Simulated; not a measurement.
Molecular dynamics of C₄H₅Cl (part 1 of 2)

The run: molecular dynamics of C₄H₅Cl. Method and program: UKS B3LYP-D4/def2-SVP.

It belongs to a series of runs on one base structure; here: dynamics from the highest image of the converged band.

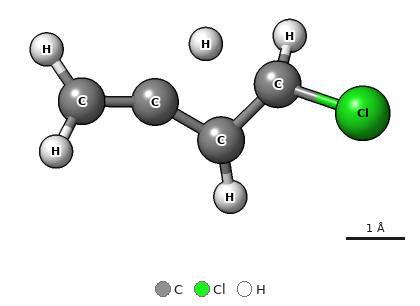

Figure 1. The input geometry (ball-and-stick view, seen on its broad side).

Input:
```yaml
crystal:
  periodic: [false, false, false]
  atoms:
    - { symbol: C, position_ang: [0.15508, 1.109353, 1.593947] }
    - { symbol: C, position_ang: [-0.168996, 0.382455, 0.52011] }
    - { symbol: C, position_ang: [-0.479919, -0.807941, -0.069664] }
    - { symbol: C, position_ang: [0.068327, -0.611528, -1.385003] }
    - { symbol: Cl, position_ang: [0.907246, -1.931143, -2.209854] }
    - { symbol: H, position_ang: [0.511507, 0.62761, 2.511494] }
    - { symbol: H, position_ang: [0.152841, 2.201954, 1.566237] }
    - { symbol: H, position_ang: [-1.024466, -1.676657, 0.314818] }
    - { symbol: H, position_ang: [-0.485243, -0.007822, -2.110668] }
    - { symbol: H, position_ang: [0.446622, 0.66262, -0.728517] }
magnetization:
  spin_polarized: true
basis:
  gaussian: { orbitals: def2-SVP }
hamiltonian:
  xc: b3lyp
  dispersion: d4
md:
  timestep: 0.5
  n_steps: 111
  ensemble: nve
  temperature: 100.0
  initial_velocities: maxwell_boltzmann
  seed: 12364
```

Run as:
```bash
dft run input.yaml --threads 2 --pin off --max-ram 3072MiB --backend cpu --events-out ev --progress --plain --runs-dir out
```

What the program printed:
```
Engine: dft, x86_64-unknown-linux-gnu
Functional definition: B3LYP
  parameter a0 = 0.2
  parameter ax = 0.72
  parameter ac = 0.81
  exchange = (1 - a0 - ax)*slater_x + ax*b88_x + a0*exact_x
  correlation = (1 - ac)*vwn_rpa_c + ac*lyp_c
1116 factors; integrals over basis functions are off by at most 4.7e-4 eV
mean field evaluation 1: about -16733.4652 eV, gradient 3.6e1 eV
mean field evaluation 2: about -16724.2496 eV, gradient 5.2e1 eV
mean field evaluation 4: about -16740.7702 eV, gradient 7.3e0 eV
mean field evaluation 8: about -16741.0817 eV, gradient 1.8e-1 eV
mean field evaluation 16: about -16741.0818 eV, gradient 1.0e-5 eV
mean field -16741.08184898 eV, -615.2234104371 hartree, gradient 1.0e-5 eV, S^2 0.000000; 1 other end points of the search recorded, 0 dependent functions left out
the calculation of the forces begins
reference -16741.08208933 eV, -615.2234192697 hartree; 23, 23 occupied and 76, 76 virtual orbitals, 1116 factors
md step     0: t =     0.00 fs  T =   100.0 K  F+E_penalty+E_count = -16741.40808802 eV  E_kin = 0.103408 eV  conserved = -16741.30468002 eV  (44 SCF iters)
these checks for a lower state are left out or cut short: starts, cluster_reference, orbital_swaps, neighbouring_geometries, increment
1116 factors; integrals over basis functions are off by at most 4.7e-4 eV
mean field -16741.07863971 eV, -615.2232924988 hartree, gradient 1.6e-5 eV, S^2 0.000000; 0 other end points of the search recorded, 0 dependent functions left out
the calculation of the forces begins
reference -16741.07888012 eV, -615.2233013337 hartree; 23, 23 occupied and 76, 76 virtual orbitals, 1116 factors
md step     1: t =     0.50 fs  T =    97.2 K  F+E_penalty+E_count = -16741.40510985 eV  E_kin = 0.100500 eV  conserved = -16741.30460993 eV  (34 SCF iters)
[... from here on the SCF iterations and repeated set-up lines of each step are left out, up to the last step ...]
md step     2: t =     1.00 fs  T =    89.6 K  F+E_penalty+E_count = -16741.39713465 eV  E_kin = 0.092677 eV  conserved = -16741.30445733 eV  (34 SCF iters)
md step     3: t =     1.50 fs  T =    79.5 K  F+E_penalty+E_count = -16741.38650412 eV  E_kin = 0.082234 eV  conserved = -16741.30426968 eV  (34 SCF iters)
md step     4: t =     2.00 fs  T =    69.7 K  F+E_penalty+E_count = -16741.37613624 eV  E_kin = 0.072039 eV  conserved = -16741.30409728 eV  (34 SCF iters)
md step     5: t =     2.50 fs  T =    62.6 K  F+E_penalty+E_count = -16741.36873210 eV  E_kin = 0.064752 eV  conserved = -16741.30397974 eV  (32 SCF iters)
md step     6: t =     3.00 fs  T =    60.2 K  F+E_penalty+E_count = -16741.36614739 eV  E_kin = 0.062211 eV  conserved = -16741.30393652 eV  (34 SCF iters)
md step     7: t =     3.50 fs  T =    63.0 K  F+E_penalty+E_count = -16741.36908099 eV  E_kin = 0.065118 eV  conserved = -16741.30396330 eV  (33 SCF iters)
md step     8: t =     4.00 fs  T =    70.7 K  F+E_penalty+E_count = -16741.37714158 eV  E_kin = 0.073107 eV  conserved = -16741.30403409 eV  (33 SCF iters)
md step     9: t =     4.50 fs  T =    82.3 K  F+E_penalty+E_count = -16741.38926087 eV  E_kin = 0.085153 eV  conserved = -16741.30410749 eV  (33 SCF iters)
md step    10: t =     5.00 fs  T =    96.9 K  F+E_penalty+E_count = -16741.40435312 eV  E_kin = 0.100218 eV  conserved = -16741.30413462 eV  (33 SCF iters)
md step    11: t =     5.50 fs  T =   114.1 K  F+E_penalty+E_count = -16741.42208677 eV  E_kin = 0.118018 eV  conserved = -16741.30406866 eV  (33 SCF iters)
md step    12: t =     6.00 fs  T =   135.1 K  F+E_penalty+E_count = -16741.44361030 eV  E_kin = 0.139733 eV  conserved = -16741.30387766 eV  (32 SCF iters)
md step    13: t =     6.50 fs  T =   162.9 K  F+E_penalty+E_count = -16741.47202807 eV  E_kin = 0.168463 eV  conserved = -16741.30356481 eV  (33 SCF iters)
md step    14: t =     7.00 fs  T =   202.3 K  F+E_penalty+E_count = -16741.51234391 eV  E_kin = 0.209156 eV  conserved = -16741.30318795 eV  (40 SCF iters)
md step    15: t =     7.50 fs  T =   259.0 K  F+E_penalty+E_count = -16741.57063469 eV  E_kin = 0.267785 eV  conserved = -16741.30284939 eV  (39 SCF iters)
md step    16: t =     8.00 fs  T =   338.4 K  F+E_penalty+E_count = -16741.65260878 eV  E_kin = 0.349964 eV  conserved = -16741.30264480 eV  (39 SCF iters, 3 dispersion substeps)
md step    17: t =     8.50 fs  T =   444.1 K  F+E_penalty+E_count = -16741.76194866 eV  E_kin = 0.459279 eV  conserved = -16741.30266918 eV  (38 SCF iters, 3 dispersion substeps)
md step    18: t =     9.00 fs  T =   576.4 K  F+E_penalty+E_count = -16741.89902177 eV  E_kin = 0.596006 eV  conserved = -16741.30301589 eV  (37 SCF iters, 3 dispersion substeps)
md step    19: t =     9.50 fs  T =   731.0 K  F+E_penalty+E_count = -16742.05970157 eV  E_kin = 0.755930 eV  conserved = -16741.30377125 eV  (37 SCF iters, 3 dispersion substeps)
md step    20: t =    10.00 fs  T =   898.7 K  F+E_penalty+E_count = -16742.23434015 eV  E_kin = 0.929364 eV  conserved = -16741.30497571 eV  (38 SCF iters, 3 dispersion substeps)
md step    21: t =    10.50 fs  T =  1064.7 K  F+E_penalty+E_count = -16742.40745461 eV  E_kin = 1.100956 eV  conserved = -16741.30649828 eV  (37 SCF iters, 3 dispersion substeps)
md step    22: t =    11.00 fs  T =  1210.8 K  F+E_penalty+E_count = -16742.55991065 eV  E_kin = 1.252059 eV  conserved = -16741.30785136 eV  (37 SCF iters, 3 dispersion substeps)
md step    23: t =    11.50 fs  T =  1322.8 K  F+E_penalty+E_count = -16742.67600696 eV  E_kin = 1.367834 eV  conserved = -16741.30817315 eV  (36 SCF iters, 3 dispersion substeps)
md step    24: t =    12.00 fs  T =  1400.5 K  F+E_penalty+E_count = -16742.75506727 eV  E_kin = 1.448239 eV  conserved = -16741.30682780 eV  (39 SCF iters, 3 dispersion substeps)
md step    25: t =    12.50 fs  T =  1464.3 K  F+E_penalty+E_count = -16742.81871900 eV  E_kin = 1.514154 eV  conserved = -16741.30456487 eV  (37 SCF iters, 3 dispersion substeps)
md step    26: t =    13.00 fs  T =  1542.9 K  F+E_penalty+E_count = -16742.89910905 eV  E_kin = 1.595505 eV  conserved = -16741.30360429 eV  (37 SCF iters, 3 dispersion substeps)
md step    27: t =    13.50 fs  T =  1647.6 K  F+E_penalty+E_count = -16743.00905320 eV  E_kin = 1.703734 eV  conserved = -16741.30531890 eV  (37 SCF iters, 3 dispersion substeps)
md step    28: t =    14.00 fs  T =  1756.4 K  F+E_penalty+E_count = -16743.12460430 eV  E_kin = 1.816249 eV  conserved = -16741.30835490 eV  (35 SCF iters, 3 dispersion substeps)
md step    29: t =    14.50 fs  T =  1830.4 K  F+E_penalty+E_count = -16743.20308057 eV  E_kin = 1.892734 eV  conserved = -16741.31034648 eV  (37 SCF iters, 3 dispersion substeps)
md step    30: t =    15.00 fs  T =  1842.0 K  F+E_penalty+E_count = -16743.21516403 eV  E_kin = 1.904787 eV  conserved = -16741.31037709 eV  (37 SCF iters, 3 dispersion substeps)
md step    31: t =    15.50 fs  T =  1788.9 K  F+E_penalty+E_count = -16743.15886504 eV  E_kin = 1.849823 eV  conserved = -16741.30904253 eV  (37 SCF iters, 3 dispersion substeps)
md step    32: t =    16.00 fs  T =  1687.7 K  F+E_penalty+E_count = -16743.05253339 eV  E_kin = 1.745265 eV  conserved = -16741.30726886 eV  (37 SCF iters, 3 dispersion substeps)
md step    33: t =    16.50 fs  T =  1563.1 K  F+E_penalty+E_count = -16742.92200913 eV  E_kin = 1.616373 eV  conserved = -16741.30563587 eV  (37 SCF iters, 3 dispersion substeps)
md step    34: t =    17.00 fs  T =  1438.5 K  F+E_penalty+E_count = -16742.79187037 eV  E_kin = 1.487515 eV  conserved = -16741.30435554 eV  (36 SCF iters, 3 dispersion substeps)
md step    35: t =    17.50 fs  T =  1332.9 K  F+E_penalty+E_count = -16742.68182315 eV  E_kin = 1.378372 eV  conserved = -16741.30345149 eV  (36 SCF iters, 3 dispersion substeps)
md step    36: t =    18.00 fs  T =  1260.1 K  F+E_penalty+E_count = -16742.60595915 eV  E_kin = 1.303063 eV  conserved = -16741.30289589 eV  (36 SCF iters, 3 dispersion substeps)
md step    37: t =    18.50 fs  T =  1228.4 K  F+E_penalty+E_count = -16742.57296850 eV  E_kin = 1.270302 eV  conserved = -16741.30266697 eV  (35 SCF iters, 3 dispersion substeps)
md step    38: t =    19.00 fs  T =  1241.4 K  F+E_penalty+E_count = -16742.58643323 eV  E_kin = 1.283670 eV  conserved = -16741.30276304 eV  (36 SCF iters, 3 dispersion substeps)
md step    39: t =    19.50 fs  T =  1297.4 K  F+E_penalty+E_count = -16742.64486759 eV  E_kin = 1.341658 eV  conserved = -16741.30321004 eV  (36 SCF iters, 3 dispersion substeps)
md step    40: t =    20.00 fs  T =  1389.9 K  F+E_penalty+E_count = -16742.74133673 eV  E_kin = 1.437265 eV  conserved = -16741.30407150 eV  (37 SCF iters, 3 dispersion substeps)
md step    41: t =    20.50 fs  T =  1505.9 K  F+E_penalty+E_count = -16742.86262506 eV  E_kin = 1.557186 eV  conserved = -16741.30543943 eV  (36 SCF iters, 3 dispersion substeps)
md step    42: t =    21.00 fs  T =  1625.6 K  F+E_penalty+E_count = -16742.98830179 eV  E_kin = 1.680963 eV  conserved = -16741.30733865 eV  (35 SCF iters, 3 dispersion substeps)
md step    43: t =    21.50 fs  T =  1723.0 K  F+E_penalty+E_count = -16743.09123756 eV  E_kin = 1.781771 eV  conserved = -16741.30946627 eV  (35 SCF iters, 3 dispersion substeps)
md step    44: t =    22.00 fs  T =  1772.2 K  F+E_penalty+E_count = -16743.14336488 eV  E_kin = 1.832559 eV  conserved = -16741.31080570 eV  (35 SCF iters, 3 dispersion substeps)
md step    45: t =    22.50 fs  T =  1761.8 K  F+E_penalty+E_count = -16743.13148661 eV  E_kin = 1.821814 eV  conserved = -16741.30967245 eV  (36 SCF iters, 3 dispersion substeps)
md step    46: t =    23.00 fs  T =  1716.4 K  F+E_penalty+E_count = -16743.08026213 eV  E_kin = 1.774929 eV  conserved = -16741.30533267 eV  (33 SCF iters, 3 dispersion substeps)
md step    47: t =    23.50 fs  T =  1699.4 K  F+E_penalty+E_count = -16743.05790508 eV  E_kin = 1.757266 eV  conserved = -16741.30063924 eV  (36 SCF iters, 3 dispersion substeps)
md step    48: t =    24.00 fs  T =  1771.2 K  F+E_penalty+E_count = -16743.13225254 eV  E_kin = 1.831607 eV  conserved = -16741.30064582 eV  (35 SCF iters, 3 dispersion substeps)
md step    49: t =    24.50 fs  T =  1930.6 K  F+E_penalty+E_count = -16743.30229757 eV  E_kin = 1.996349 eV  conserved = -16741.30594810 eV  (35 SCF iters, 3 dispersion substeps)
md step    50: t =    25.00 fs  T =  2107.7 K  F+E_penalty+E_count = -16743.49112991 eV  E_kin = 2.179535 eV  conserved = -16741.31159514 eV  (36 SCF iters, 3 dispersion substeps)
md step    51: t =    25.50 fs  T =  2223.3 K  F+E_penalty+E_count = -16743.61280034 eV  E_kin = 2.299028 eV  conserved = -16741.31377248 eV  (35 SCF iters, 3 dispersion substeps)
md step    52: t =    26.00 fs  T =  2238.9 K  F+E_penalty+E_count = -16743.62798173 eV  E_kin = 2.315248 eV  conserved = -16741.31273369 eV  (36 SCF iters, 3 dispersion substeps)
md step    53: t =    26.50 fs  T =  2161.0 K  F+E_penalty+E_count = -16743.54502311 eV  E_kin = 2.234671 eV  conserved = -16741.31035199 eV  (36 SCF iters, 3 dispersion substeps)
md step    54: t =    27.00 fs  T =  2018.3 K  F+E_penalty+E_count = -16743.39503352 eV  E_kin = 2.087072 eV  conserved = -16741.30796103 eV  (37 SCF iters, 3 dispersion substeps)
md step    55: t =    27.50 fs  T =  1843.1 K  F+E_penalty+E_count = -16743.21193343 eV  E_kin = 1.905877 eV  conserved = -16741.30605605 eV  (37 SCF iters, 3 dispersion substeps)
md step    56: t =    28.00 fs  T =  1662.6 K  F+E_penalty+E_count = -16743.02397522 eV  E_kin = 1.719282 eV  conserved = -16741.30469337 eV  (36 SCF iters, 3 dispersion substeps)
md step    57: t =    28.50 fs  T =  1497.1 K  F+E_penalty+E_count = -16742.85188120 eV  E_kin = 1.548077 eV  conserved = -16741.30380441 eV  (36 SCF iters, 3 dispersion substeps)
md step    58: t =    29.00 fs  T =  1359.5 K  F+E_penalty+E_count = -16742.70915605 eV  E_kin = 1.405849 eV  conserved = -16741.30330701 eV  (38 SCF iters, 3 dispersion substeps)
md step    59: t =    29.50 fs  T =  1257.2 K  F+E_penalty+E_count = -16742.60316178 eV  E_kin = 1.300042 eV  conserved = -16741.30312024 eV  (38 SCF iters, 3 dispersion substeps)
md step    60: t =    30.00 fs  T =  1192.8 K  F+E_penalty+E_count = -16742.53659194 eV  E_kin = 1.233419 eV  conserved = -16741.30317287 eV  (39 SCF iters, 3 dispersion substeps)
md step    61: t =    30.50 fs  T =  1165.6 K  F+E_penalty+E_count = -16742.50874416 eV  E_kin = 1.205329 eV  conserved = -16741.30341475 eV  (39 SCF iters, 3 dispersion substeps)
md step    62: t =    31.00 fs  T =  1172.5 K  F+E_penalty+E_count = -16742.51626057 eV  E_kin = 1.212414 eV  conserved = -16741.30384657 eV  (39 SCF iters, 3 dispersion substeps)
md step    63: t =    31.50 fs  T =  1207.2 K  F+E_penalty+E_count = -16742.55290236 eV  E_kin = 1.248355 eV  conserved = -16741.30454736 eV  (39 SCF iters, 3 dispersion substeps)
md step    64: t =    32.00 fs  T =  1259.6 K  F+E_penalty+E_count = -16742.60816987 eV  E_kin = 1.302505 eV  conserved = -16741.30566534 eV  (45 SCF iters, 3 dispersion substeps)
md step    65: t =    32.50 fs  T =  1313.3 K  F+E_penalty+E_count = -16742.66541295 eV  E_kin = 1.358046 eV  conserved = -16741.30736708 eV  (39 SCF iters, 3 dispersion substeps)
md step    66: t =    33.00 fs  T =  1344.8 K  F+E_penalty+E_count = -16742.70029031 eV  E_kin = 1.390621 eV  conserved = -16741.30966888 eV  (39 SCF iters, 3 dispersion substeps)
md step    67: t =    33.50 fs  T =  1324.8 K  F+E_penalty+E_count = -16742.68200997 eV  E_kin = 1.369991 eV  conserved = -16741.31201894 eV  (40 SCF iters, 3 dispersion substeps)
md step    68: t =    34.00 fs  T =  1228.8 K  F+E_penalty+E_count = -16742.58342528 eV  E_kin = 1.270679 eV  conserved = -16741.31274588 eV  (39 SCF iters, 3 dispersion substeps)
md step    69: t =    34.50 fs  T =  1061.0 K  F+E_penalty+E_count = -16742.40655604 eV  E_kin = 1.097128 eV  conserved = -16741.30942838 eV  (40 SCF iters, 3 dispersion substeps)
md step    70: t =    35.00 fs  T =   882.2 K  F+E_penalty+E_count = -16742.21428589 eV  E_kin = 0.912283 eV  conserved = -16741.30200283 eV  (40 SCF iters, 3 dispersion substeps)
md step    71: t =    35.50 fs  T =   799.1 K  F+E_penalty+E_count = -16742.12270372 eV  E_kin = 0.826374 eV  conserved = -16741.29632927 eV  (39 SCF iters, 3 dispersion substeps)
md step    72: t =    36.00 fs  T =   884.9 K  F+E_penalty+E_count = -16742.21417866 eV  E_kin = 0.915106 eV  conserved = -16741.29907225 eV  (39 SCF iters, 3 dispersion substeps)
md step    73: t =    36.50 fs  T =  1102.9 K  F+E_penalty+E_count = -16742.44811202 eV  E_kin = 1.140451 eV  conserved = -16741.30766123 eV  (39 SCF iters, 3 dispersion substeps)
md step    74: t =    37.00 fs  T =  1336.4 K  F+E_penalty+E_count = -16742.69599460 eV  E_kin = 1.381901 eV  conserved = -16741.31409331 eV  (39 SCF iters, 3 dispersion substeps)
md step    75: t =    37.50 fs  T =  1486.7 K  F+E_penalty+E_count = -16742.85253795 eV  E_kin = 1.537323 eV  conserved = -16741.31521470 eV  (39 SCF iters, 3 dispersion substeps)
md step    76: t =    38.00 fs  T =  1522.7 K  F+E_penalty+E_count = -16742.88753472 eV  E_kin = 1.574592 eV  conserved = -16741.31294274 eV  (39 SCF iters, 3 dispersion substeps)
md step    77: t =    38.50 fs  T =  1465.0 K  F+E_penalty+E_count = -16742.82469444 eV  E_kin = 1.514888 eV  conserved = -16741.30980677 eV  (39 SCF iters, 3 dispersion substeps)
md step    78: t =    39.00 fs  T =  1352.5 K  F+E_penalty+E_count = -16742.70565003 eV  E_kin = 1.398552 eV  conserved = -16741.30709795 eV  (39 SCF iters, 3 dispersion substeps)
md step    79: t =    39.50 fs  T =  1222.3 K  F+E_penalty+E_count = -16742.56916097 eV  E_kin = 1.264003 eV  conserved = -16741.30515833 eV  (39 SCF iters, 3 dispersion substeps)
md step    80: t =    40.00 fs  T =  1102.6 K  F+E_penalty+E_count = -16742.44416332 eV  E_kin = 1.140219 eV  conserved = -16741.30394452 eV  (38 SCF iters, 3 dispersion substeps)
md step    81: t =    40.50 fs  T =  1011.2 K  F+E_penalty+E_count = -16742.34890902 eV  E_kin = 1.045613 eV  conserved = -16741.30329591 eV  (38 SCF iters, 3 dispersion substeps)
md step    82: t =    41.00 fs  T =   957.2 K  F+E_penalty+E_count = -16742.29280752 eV  E_kin = 0.989773 eV  conserved = -16741.30303448 eV  (38 SCF iters, 3 dispersion substeps)
md step    83: t =    41.50 fs  T =   944.3 K  F+E_penalty+E_count = -16742.27953310 eV  E_kin = 0.976504 eV  conserved = -16741.30302892 eV  (38 SCF iters, 3 dispersion substeps)
md step    84: t =    42.00 fs  T =   972.8 K  F+E_penalty+E_count = -16742.30914901 eV  E_kin = 1.005952 eV  conserved = -16741.30319733 eV  (37 SCF iters, 3 dispersion substeps)
md step    85: t =    42.50 fs  T =  1040.2 K  F+E_penalty+E_count = -16742.37916326 eV  E_kin = 1.075645 eV  conserved = -16741.30351836 eV  (39 SCF iters, 3 dispersion substeps)
md step    86: t =    43.00 fs  T =  1141.9 K  F+E_penalty+E_count = -16742.48482759 eV  E_kin = 1.180773 eV  conserved = -16741.30405412 eV  (38 SCF iters, 3 dispersion substeps)
md step    87: t =    43.50 fs  T =  1270.0 K  F+E_penalty+E_count = -16742.61826605 eV  E_kin = 1.313285 eV  conserved = -16741.30498089 eV  (38 SCF iters, 3 dispersion substeps)
md step    88: t =    44.00 fs  T =  1411.0 K  F+E_penalty+E_count = -16742.76561963 eV  E_kin = 1.459041 eV  conserved = -16741.30657893 eV  (34 SCF iters, 3 dispersion substeps)
md step    89: t =    44.50 fs  T =  1541.3 K  F+E_penalty+E_count = -16742.90296515 eV  E_kin = 1.593858 eV  conserved = -16741.30910675 eV  (37 SCF iters, 3 dispersion substeps)
md step    90: t =    45.00 fs  T =  1625.9 K  F+E_penalty+E_count = -16742.99377194 eV  E_kin = 1.681287 eV  conserved = -16741.31248465 eV  (38 SCF iters, 3 dispersion substeps)
md step    91: t =    45.50 fs  T =  1621.5 K  F+E_penalty+E_count = -16742.99235765 eV  E_kin = 1.676767 eV  conserved = -16741.31559027 eV  (36 SCF iters, 3 dispersion substeps)
md step    92: t =    46.00 fs  T =  1496.6 K  F+E_penalty+E_count = -16742.86311335 eV  E_kin = 1.547557 eV  conserved = -16741.31555623 eV  (38 SCF iters, 3 dispersion substeps)
md step    93: t =    46.50 fs  T =  1270.0 K  F+E_penalty+E_count = -16742.62259481 eV  E_kin = 1.313294 eV  conserved = -16741.30930046 eV  (37 SCF iters, 3 dispersion substeps)
```

Timing: the B3LYP-D4/def2-SVP dynamics run behind this (10 atoms in its input) needed 7.5 min of wall time on 2 threads of Intel Xeon Platinum 8259CL (Skylake/Cascade Lake), with a peak memory of 0.3 GiB. The host was shared with other jobs. The program was a development build.
